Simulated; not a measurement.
# Single-point calculation, with input and output: Al$_{4}$NiPd$_{3}$

The run: single-point calculation of Al$_{4}$NiPd$_{3}$ (P4/mmm, 8 atoms in the cell). Method and program: DFT, r2SCAN, plane waves, PAW, no spin polarisation.

The structure was made by a generator, so it may or may not be a known phase. Figures and captions count atoms from 1; the log counts them from 0 in places.

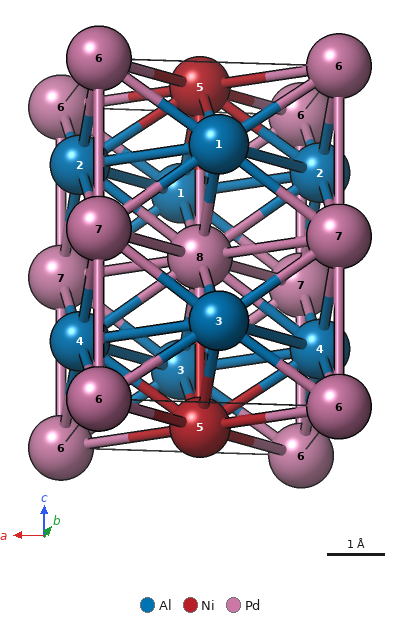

The structure (ball-and-stick view of the cell of the calculation, seen at an oblique angle; atoms are numbered from 1 in the order of the input). An atom can appear more than once, as a periodic image.

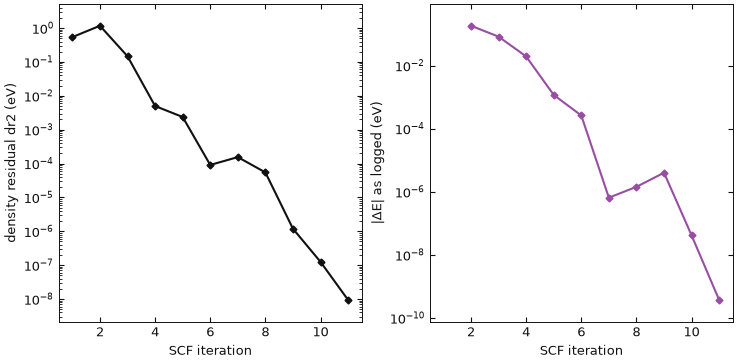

Convergence of the self-consistent field: density residual dr2 and size of the energy change against the SCF iteration. The residual comes down, with one marked jump up, by a factor of about 2, at step 2.

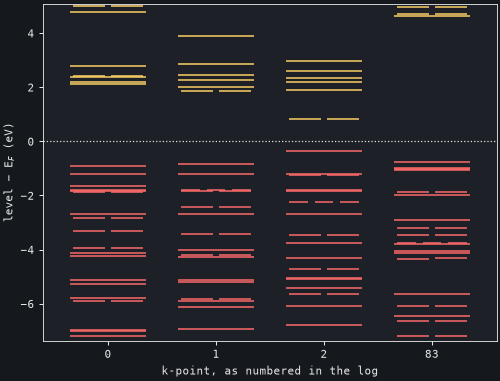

Kohn–Sham levels near the Fermi level (dotted) at the few k-points that the log prints; levels within 0.02 eV of each other stand side by side. The system is metallic on the full mesh.

The input and output of the run follow.

**Input file**
```yaml
crystal:
  lattice:
    - [4.276739, 0.0, 0.0]
    - [0.0, 4.276739, 0.0]
    - [0.0, 0.0, 6.119413]
  atoms:
    - { symbol: Al, position: [0.5, 0.0, 0.759098] }
    - { symbol: Al, position: [0.0, 0.5, 0.759098] }
    - { symbol: Al, position: [0.5, 0.0, 0.240902] }
    - { symbol: Al, position: [0.0, 0.5, 0.240902] }
    - { symbol: Ni, position: [0.5, 0.5, 0.0] }
    - { symbol: Pd, position: [0.0, 0.0, 0.0] }
    - { symbol: Pd, position: [0.0, 0.0, 0.5] }
    - { symbol: Pd, position: [0.5, 0.5, 0.5] }
basis:
  ecutwfc: 500
kpoints:
  mp_grid: { grid: [10, 10, 6] }
hamiltonian:
  xc: r2scan
scf:
  occupations: { method: gaussian, width: 0.1 }
output:
  forces: true
  eigenvalues: true
  stress: true
```

Command:
```bash
dft run input.yaml --threads 4 --pin off --max-ram 8192MiB --backend cpu --events-out ev --progress --plain --runs-dir out
```

**What the program printed**
```
Engine: dft, x86_64-unknown-linux-gnu
Pseudopotentials: kind: paw
Pseudopotential: Al, paw, valence charge 3, recommended cutoff 500 eV (meta_gga), Al.paw
Pseudopotential: Ni, paw, valence charge 18, recommended cutoff 500 eV (meta_gga), Ni.paw
Pseudopotential: Pd, paw, valence charge 18, recommended cutoff 500 eV (meta_gga), Pd.paw
Functional definition: r2SCAN
  parameter k0 = 0.174
  parameter k1 = 0.065
  parameter a1 = 4.9479
  exchange = r2scan_x(k0 = k0, k1 = k1, a1 = a1)
  correlation = r2scan_c
Crystal: 8 atoms, lattice volume = 111.927 Å³
Basis set: ecut = 500 eV, 2823 PW (Γ), exchange–correlation on 128×128×180 points (64 copies of the dense FFT grid, shifted against one another)
Bands: 51, of which v1, the nominal top of the filled ones, is band 42 counted from 1 (41 counted from 0)
Symmetry: 16 space group operations
Space group: P4/mmm (ITA 123), of the structure as read, at distance tolerance 4.8e-5 Å
k-points: 84 of 600
Non-local potential: Al, projectors of the file, l = 0: 2, l = 1: 2, l = 2: 1
Non-local potential: Ni, projectors of the file, l = 0: 3, l = 1: 2, l = 2: 3, l = 3: 1
Non-local potential: Pd, projectors of the file, l = 0: 2, l = 1: 2, l = 2: 2, l = 3: 1
PAW form: soft (Blöchl's): semilocal exchange-correlation on the pseudo side does not see the compensation charge
PAW frozen core: Al, regenerated for the run's functional (the file was generated under x = pbe(κ = 0.804, μ = 0.2195149727645171), c = pbe(β = 0.06672455060314922))
PAW frozen core: Ni, regenerated for the run's functional (the file was generated under x = pbe(κ = 0.804, μ = 0.2195149727645171), c = pbe(β = 0.06672455060314922))
PAW frozen core: Pd, regenerated for the run's functional (the file was generated under x = pbe(κ = 0.804, μ = 0.2195149727645171), c = pbe(β = 0.06672455060314922))
PAW one-centre angular grid: Al, 302 points (default); XC on 160 Gauss nodes
PAW one-centre angular grid: Ni, 590 points (default); XC on 160 Gauss nodes
PAW one-centre angular grid: Pd, 590 points (default); XC on 160 Gauss nodes
Initial density: superposition of atomic densities (neutral atoms: chi_scale 0, normalization atom), corrected by the library's trained network
Initial wavefunctions: pseudopotential atomic-orbital guess
Functional: x = r2scan, c = r2scan; τ floored in thin density (d = 2e-4 eV/Å³)
SCF iter   1: F=—  HF=-28970.576498 eV  |F-HF|=—  |Δ(HF+E_count)|=         —  Δρ=2.34e-2  dr2=5.41e-1  dr2_τ=9.95e-2  ethr=1.77e-3  ⟨swp⟩=6.7  Hψ=16843  notcnv=0  defer=37
preconditioner: auto → Kerker (q_TF=auto, 2.601 Å⁻¹)  [metal: Δε(μ)=0.050 eV  Ē_g=7.830 eV  σ=0.100 eV  W_gap=0.26  n_scr=36 (ndim 8)  ℏωp=25.3 eV  f_vac=0.000  D(μ)=2.77/eV (n_scr^D=20)]
SCF iter   2: F=—  HF=-28970.758819 eV  |F-HF|=—  |Δ(HF+E_count)|=   1.82e-1  Δρ=3.74e-2  dr2=1.17e0  dr2_τ=6.34e-3  ethr=6.44e-4  ⟨swp⟩=2.1  Hψ=8696  notcnv=0  defer=249  recentre
SCF iter   3: F=—  HF=-28970.676508 eV  |F-HF|=—  |Δ(HF+E_count)|=   8.23e-2  Δρ=1.24e-2  dr2=1.47e-1  dr2_τ=1.57e-3  ethr=6.44e-4  ⟨swp⟩=2.0  Hψ=5577  notcnv=0  defer=250
SCF iter   4: F=—  HF=-28970.657142 eV  |F-HF|=—  |Δ(HF+E_count)|=   1.94e-2  Δρ=2.27e-3  dr2=4.99e-3  dr2_τ=2.28e-4  ethr=1.75e-4  ⟨swp⟩=2.0  Hψ=5312  notcnv=0  defer=248
SCF iter   5: F=—  HF=-28970.655974 eV  |F-HF|=—  |Δ(HF+E_count)|=   1.17e-3  Δρ=1.72e-3  dr2=2.37e-3  dr2_τ=3.35e-5  ethr=5.94e-6  ⟨swp⟩=2.4  Hψ=6423  notcnv=0  defer=248
SCF iter   6: F=—  HF=-28970.655713 eV  |F-HF|=—  |Δ(HF+E_count)|=   2.61e-4  Δρ=2.60e-4  dr2=9.09e-5  dr2_τ=8.14e-6  ethr=2.82e-6  ⟨swp⟩=2.0  Hψ=4499  notcnv=0  defer=248
SCF iter   7: F=—  HF=-28970.655714 eV  |F-HF|=—  |Δ(HF+E_count)|=   6.48e-7  Δρ=4.17e-4  dr2=1.55e-4  dr2_τ=1.70e-6  ethr=1.08e-7  ⟨swp⟩=2.0  Hψ=7586  notcnv=0  defer=248
SCF iter   8: F=—  HF=-28970.655712 eV  |F-HF|=—  |Δ(HF+E_count)|=   1.43e-6  Δρ=2.36e-4  dr2=5.47e-5  dr2_τ=7.21e-7  ethr=1.08e-7  ⟨swp⟩=1.2  Hψ=4124  notcnv=0  defer=248
SCF iter   9: F=—  HF=-28970.655708 eV  |F-HF|=—  |Δ(HF+E_count)|=   4.00e-6  Δρ=3.23e-5  dr2=1.19e-6  dr2_τ=1.27e-8  ethr=6.51e-8  ⟨swp⟩=1.5  Hψ=4135  notcnv=0  defer=248
SCF iter  10: F=—  HF=-28970.655708 eV  |F-HF|=—  |Δ(HF+E_count)|=   4.15e-8  Δρ=1.24e-5  dr2=1.25e-7  dr2_τ=1.14e-9  ethr=1.41e-9  ⟨swp⟩=2.0  Hψ=4635  notcnv=0  defer=248
SCF iter  11: F=-28970.655708 eV  HF=-28970.655708 eV  |F-HF|=7.87e-9  |Δ(HF+E_count)|=  3.71e-10  Δρ=2.14e-6  dr2=9.37e-9  dr2_τ=4.35e-10  ethr=1.19e-10  ⟨swp⟩=9.7  Hψ=16967  notcnv=0
SCF 1 converged in 11 iterations: F = -28970.655708 eV  dr2 = 9.37e-9
  greatest PAW one-centre occupation: 1.003 electrons in one spin orbital (limit 2), on the Pd atom at site 6 (counted from 0), in its partial waves of l = 0
SCF converged after 11 iterations
Free energy (F): -28970.655708 eV
Harris-Foulkes:  -28970.655708 eV  (|F-HF|=7.87e-9)
Internal energy: -28970.641140 eV  (E = F + TS)
E sigma→0 (E₀):  -28970.648424 eV
Entropy (-TS):   -0.014568 eV (-1.821 meV/atom)
Fermi energy:    14.789834 eV
--- Per-component energies (eV) ---
  E_band       = -1047.413735
  E_kinetic    = 1930.766836
  E_local      = -11956.447139  (includes V_loc(G=0)·N_el)
  E_nonlocal   = 1329.744166
  E_hartree    = 5079.044898
  E_xc         = -711.747493
  E_vxc        = -951.066506  (∫ρ·V_xc dr)
  E_paw        = -14857.243961  (= ΣΔE_a)
  E_vpaw       = -1626.563063  (= ΣTr[D̂ρ^β])
  E_aug_tail   = 0.000562  (compensation charges beyond the density's cutoff)
  E_vtau       = 68.061173  (kinetic-family band-sum trace: ∫τ·v_τ [+ j·A + Jᵃ·Aᵃ] dr)
  E_ewald      = -9782.862249
  E_core_change = -1.896761  (= ΣΔE_core)
  E_smearing   = -0.014568  (= −TS)
  E_closure    = 0.000000  (closes the sum)
  Σ components = -28970.655708   (vs F -28970.655708, Δ=0.00e0)
--- Forces (eV/Å), atoms counted from 1 ---
  atom   1  Al     0.00000000     0.00000000     0.01451683
  atom   2  Al     0.00000000     0.00000000     0.01451683
  atom   3  Al     0.00000000     0.00000000    -0.01451683
  atom   4  Al     0.00000000     0.00000000    -0.01451683
  atom   5  Ni     0.00000000    -0.00000000     0.00000000
  atom   6  Pd     0.00000000    -0.00000000     0.00000000
  atom   7  Pd     0.00000000     0.00000000     0.00000000
  atom   8  Pd     0.00000000     0.00000000     0.00000000
  max |Σ_I F_I| component: 5.13e-29 eV/Å
--- Stress (GPa, compression-positive) ---
       -4.162010       0.000000       0.000000
        0.000000      -4.162010       0.000000
        0.000000       0.000000      -4.118165
  P = ⅓ Tr σ = -4.1474 GPa (-41.474 kbar)
--- Band table (eV; the first three rows and the last of 84) ---
  k-point 0: bands = ["-91.8986", "-73.0137", "-72.8101", "-72.7918", "-50.8421", "-50.8421", "-50.8246", "-37.9270", "-37.9214", "-37.9214", "-37.7427", "-37.7427", "-37.7266", "-37.6986", "-37.6637", "-37.6637", "3.7253", "7.6131", "7.7837", "7.8142", "8.8775", "8.8775", "8.9834", "9.5060", "9.6644", "10.5402", "10.6754", "10.8381", "10.8381", "11.4690", "11.4690", "11.9725", "11.9725", "12.0918", "12.9122", "12.9122", "12.9540", "12.9836", "13.1315", "13.5947", "13.8857", "16.8918", "16.9968", "17.1698", "17.2229", "17.2229", "17.5921", "19.5700", "19.8018", "19.8018", "19.9337"]
  k-point 1: bands = ["-91.8986", "-73.0137", "-72.8101", "-72.7918", "-50.8421", "-50.8421", "-50.8246", "-37.9251", "-37.9214", "-37.9214", "-37.7428", "-37.7428", "-37.7283", "-37.6988", "-37.6637", "-37.6637", "3.8504", "6.6356", "7.8680", "8.6870", "8.9035", "8.9501", "8.9501", "9.5770", "9.6800", "10.5194", "10.5737", "10.5737", "10.7833", "11.3509", "11.3509", "12.0926", "12.3646", "12.3646", "12.9501", "12.9583", "12.9812", "12.9812", "12.9837", "13.5942", "13.9709", "16.6525", "16.6525", "16.8019", "17.0515", "17.2488", "17.6395", "18.6729", "20.0409", "20.0409", "20.1958"]
  k-point 2: bands = ["-91.8986", "-73.0137", "-72.8101", "-72.7918", "-50.8421", "-50.8421", "-50.8246", "-37.9214", "-37.9214", "-37.9214", "-37.7428", "-37.7428", "-37.7319", "-37.6990", "-37.6637", "-37.6637", "4.2189", "5.6647", "8.0081", "8.7123", "9.1566", "9.1566", "9.3586", "9.7138", "9.7427", "10.0795", "10.0795", "10.4754", "11.0255", "11.3423", "11.3423", "12.0942", "12.5589", "12.5589", "12.5629", "12.9426", "12.9839", "13.5494", "13.5494", "13.5933", "14.4295", "15.6292", "15.6292", "16.7058", "16.9819", "17.1345", "17.4016", "17.7566", "20.5910", "20.5910", "20.6200"]
  k-point 83: bands = ["-91.8986", "-73.0136", "-72.8083", "-72.7935", "-50.8422", "-50.8422", "-50.8246", "-37.9224", "-37.9224", "-37.9192", "-37.7519", "-37.7519", "-37.7314", "-37.7010", "-37.6565", "-37.6565", "7.6116", "7.6116", "8.1428", "8.1428", "8.3481", "8.7097", "8.7217", "9.1486", "10.4614", "10.4782", "10.6755", "10.7536", "11.0080", "11.0326", "11.0486", "11.0486", "11.3157", "11.3157", "11.5950", "11.5950", "11.8736", "12.7947", "12.9171", "12.9171", "13.7493", "13.7821", "13.8141", "14.0211", "19.4144", "19.4817", "19.4817", "19.7563", "19.7563", "19.9654", "20.0113"]
```

**Key numbers**

- outcome: converged
- space group (tolerance 0.01 Å): P4/mmm (123)
- electrons treated: 84
- free energy: −28970.6557 eV
- Fermi energy: 14.790 eV
- gap on the k-point mesh: none (metallic)
- pressure: −4.15 GPa
- largest force (length of the vector): 0.015 eV/Å
- hardware: 4 threads of AMD EPYC (Zen 5), 32 GiB of memory available, shared host
- wall time: 6.7 s (CPU time 25 s)
- peak memory: 0.96 GiB

**Notes**

The run has no spin polarisation, so a magnetic state may lie lower.
